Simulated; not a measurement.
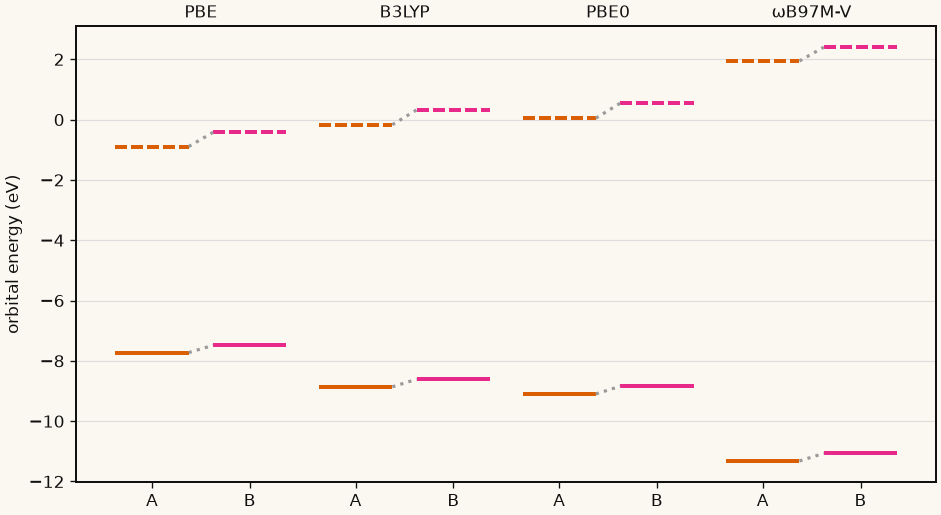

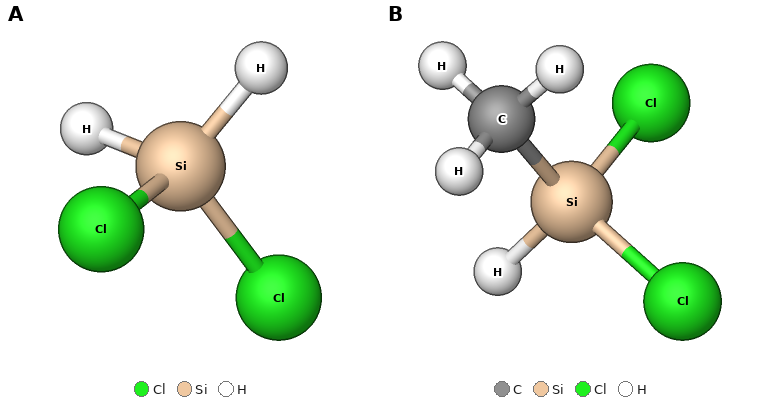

One change: A, SiH₂Cl₂ (SMILES Cl[SiH2]Cl), becomes B, CH₄Cl₂Si (SMILES C[SiH](Cl)Cl). H on Si is replaced by CH₃. HOMO (solid) and LUMO (dashed) computed in def2-TZVPP at PBE0-D4/def2-TZVP geometries, both minima by their frequencies, gas phase. Empty levels above zero depend strongly on the basis.

> What does the change do to HOMO and LUMO?

PBE: the HOMO rises by 0.24 eV, the LUMO rises by 0.47 eV, and the separation goes from 6.83 to 7.06 eV. B3LYP: the HOMO rises by 0.25 eV, the LUMO rises by 0.49 eV, and the separation goes from 8.69 to 8.93 eV. PBE0: the HOMO rises by 0.26 eV, the LUMO rises by 0.50 eV, and the separation goes from 9.15 to 9.39 eV. ωB97M-V: the HOMO rises by 0.25 eV, the LUMO rises by 0.46 eV, and the separation goes from 13.26 to 13.47 eV.

> Do the functionals agree on the effect?

They agree on the direction for both levels; the HOMO shift lies between 0.24 and 0.26 eV and the LUMO shift between 0.46 and 0.50 eV, while the separations themselves differ by up to 6.4 eV between functionals.
